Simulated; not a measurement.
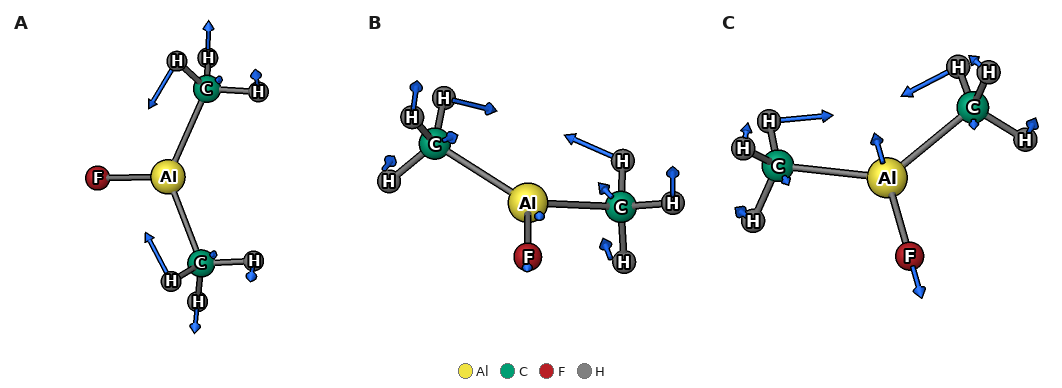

3 normal modes of one molecule or complex, as arrows. Harmonic vibrations computed with RKS PBE0-D4/def2-TZVP at a stationary point of the same level.

> Match the panels to the wavenumbers 166 cm⁻¹, 696 cm⁻¹, 852 cm⁻¹.

A: 696 cm⁻¹, Al–C–H bending
B: 166 cm⁻¹
C: 852 cm⁻¹

Run time: the PBE0-D4/def2-TZVP vibrational analysis behind this (10 atoms in its input) needed 41 s (wall time) on 8 threads of Arm Neoverse V1. The host was shared, and the program was a development build.
